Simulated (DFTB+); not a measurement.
**Energy and gradient calculation, with input and output: C2H4Zn**

The run: energy and gradient calculation of C2H4Zn, SMILES C=[CH][ZnH]. Method and program: DFTB2, U-SCC, dispersion D4 (DFTB+ 25.1).

The geometry comes from this level: GFN2-xTB.

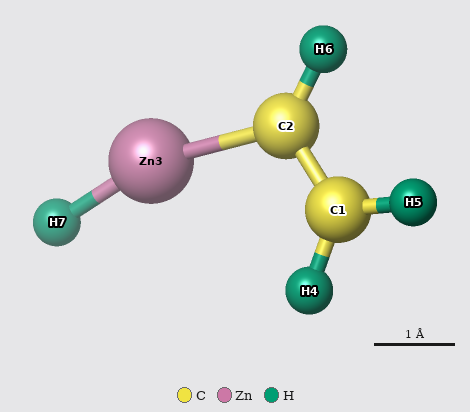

Figure 1. The structure (ball-and-stick view, seen at a tilt; atoms are numbered from 1 in the order of the input). Sticks mark near contacts. Bond lengths as drawn: C–C 1.33 Å, C–H 1.08 Å, C–Zn 1.98 Å and H–Zn 1.53 Å.

Input file (dftb_in.hsd):
```
# DFTB2 energy and gradient
Geometry = xyzFormat {
  <<< "geo.xyz"
}
Hamiltonian = DFTB {
  SCC = Yes
  SlaterKosterFiles = Type2FileNames {
    Prefix = "slakos/"
    Separator = ""
    Suffix = ".spl"
    LowerCaseTypeName = Yes
  }
  MaxAngularMomentum = {
    C = "p"
    Zn = "d"
    H = "s"
  }
  SCCTolerance = 1e-08
  MaxSCCIterations = 300
  Filling = Fermi {
    Temperature [K] = 300
  }
  SpinPolarisation = Colinear {
    UnpairedElectrons = 0
  }
  SpinConstants = {
    ShellResolvedSpin = No
    C = -0.023
    Zn = -0.017
    H = -0.072
  }
  Dispersion = DftD4 {
    s6 = 1.0
    s8 = 1.2916225
    s9 = 0.0
    a1 = 0.5965326
    a2 = 4.8778602
  }
}
Analysis = {
  PrintForces = Yes
}
Options = {
  WriteResultsTag = Yes
}
InputVersion = 25.1
```

File geo.xyz:
```
7

C     -0.889700     0.439330    -0.462270
C      0.036380     0.530860     0.482710
Zn     1.361780    -0.942590     0.482600
H     -0.919160    -0.376440    -1.176560
H     -1.677380     1.175300    -0.582130
H     -0.042380     1.392680     1.135970
H      2.130460    -2.219140     0.119660
```

Machine: 1 thread of AMD EPYC (Zen 5), 24 GiB of memory available, shared host.

Launched with:
```bash
dftb+ > dftb.out
```

Log:
```
|  DFTB+ development version (commit: a23bfb2)

Reading input file 'dftb_in.hsd'
Parser version: 14

--------------------------------------------------------------------------------
Reading SK-files:
./slakos/cc.spl
./slakos/czn.spl
./slakos/ch.spl
./slakos/znzn.spl
./slakos/znh.spl
./slakos/hh.spl
Done.

Processed input in HSD format written to 'dftb_pin.hsd'

Starting initialization...
--------------------------------------------------------------------------------
OpenMP threads:              1
Chosen random seed:          1682194837
Current stacksize:           unlimited
Mode:                        Static calculation
Self consistent charges:     Yes
SCC-tolerance:                 0.100000E-07
Max. scc iterations:                    300
Shell resolved Hubbard:      No
Spin polarisation:           Yes
Nr. of up electrons:            12.000000
Nr. of down electrons:          12.000000
Periodic boundaries:         No
Electronic solver:           Relatively robust
Mixer:                       Broyden mixer
Mixing parameter:                  0.200000
Nr. of chrg. vec. in memory:            300
Max. SCC-cycles:                        300
Electronic temperature:              0.950045E-03 H      0.258520E-01 eV
Initial charges:             Set automatically (system chrg:   0.000E+00)
Included shells:             C:  s, p
                            Zn:  s, p, d
                             H:  s
Using DFT-D4 dispersion corrections
Spin coupling constants:     C   1(s)-1(s):  -0.230000E-01
                             C   1(s)-2(p):  -0.230000E-01
                             C   2(p)-1(s):  -0.230000E-01
                             C   2(p)-2(p):  -0.230000E-01
                             Zn  1(s)-1(s):  -0.170000E-01
                             Zn  1(s)-2(p):  -0.170000E-01
                             Zn  1(s)-3(d):  -0.170000E-01
                             Zn  2(p)-1(s):  -0.170000E-01
                             Zn  2(p)-2(p):  -0.170000E-01
                             Zn  2(p)-3(d):  -0.170000E-01
                             Zn  3(d)-1(s):  -0.170000E-01
                             Zn  3(d)-2(p):  -0.170000E-01
                             Zn  3(d)-3(d):  -0.170000E-01
                             H   1(s)-1(s):  -0.720000E-01
Extra options:
                             Mulliken analysis
                             Force calculation
Force type                   original

--------------------------------------------------------------------------------

***  Geometry step: 0

 iSCC Total electronic   Diff electronic      SCC error
    1   -0.92685915E+01    0.00000000E+00    0.55565347E+00
    2   -0.92746321E+01   -0.92685915E+01    0.13463038E+00
    3   -0.92775477E+01   -0.60405541E-02    0.82728941E-01
    4   -0.92795242E+01   -0.29156594E-02    0.97725179E-02
    5   -0.92795775E+01   -0.19764411E-02    0.12472104E-02
    6   -0.92795779E+01   -0.53338316E-04    0.77698891E-03
    7   -0.92795780E+01   -0.36226056E-06    0.22777632E-03
    8   -0.92795780E+01   -0.11951932E-06    0.60570795E-04
    9   -0.92795780E+01   -0.51473581E-08    0.43946561E-04
   10   -0.92795780E+01    0.64728134E-09    0.12041507E-05
   11   -0.92795780E+01   -0.10853025E-08    0.68887693E-07
   12   -0.92795780E+01   -0.62350125E-12    0.85204664E-08

Total Energy:                       -9.1681418874 H         -249.4778 eV
Extrapolated to 0K:                 -9.1681418874 H         -249.4778 eV
Total Mermin free energy:           -9.1681418874 H         -249.4778 eV
Force related energy:               -9.1681418874 H         -249.4778 eV

--------------------------------------------------------------------------------
--------------------------------------------------------------------------------
SCC                                    +       0.01 ( 82.5%)       0.01 ( 84.6%)
--------------------------------------------------------------------------------
Missing                                +       0.00 ( 17.5%)       0.00 ( 15.4%)
Total                                  =       0.01 (100.0%)       0.01 (100.0%)
--------------------------------------------------------------------------------
```

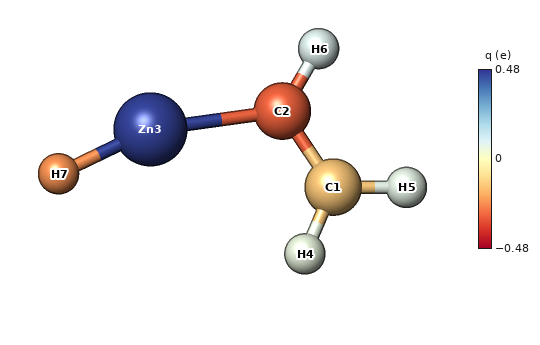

Figure 2. Mulliken charges, as the colour of each atom (ball-and-stick view, seen at an oblique angle; atoms are numbered from 1 in the order of the input). By element: C −0.30 to −0.14, Zn +0.46 and H −0.23 to +0.08 e.

Results in brief:

```json
{"quantity": "outcome", "value": "converged"}
{"quantity": "total energy", "value": "−9.168142 hartree"}
{"quantity": "dispersion energy", "value": "−0.001601 hartree"}
{"quantity": "basis functions", "value": "21"}
{"quantity": "largest force", "value": "0.645 eV/Å"}
{"quantity": "HOMO", "value": "−6.01 eV"}
{"quantity": "LUMO", "value": "−1.69 eV"}
{"quantity": "dipole moment", "value": "0.59 D"}
{"quantity": "peak memory", "value": "0.072 GiB"}
```

The DFTB+ run behind this (7 atoms in its input) took 0.06 s (wall time) on one thread of AMD EPYC 9B45 (Zen 5). The machine was shared, so the time is rough.
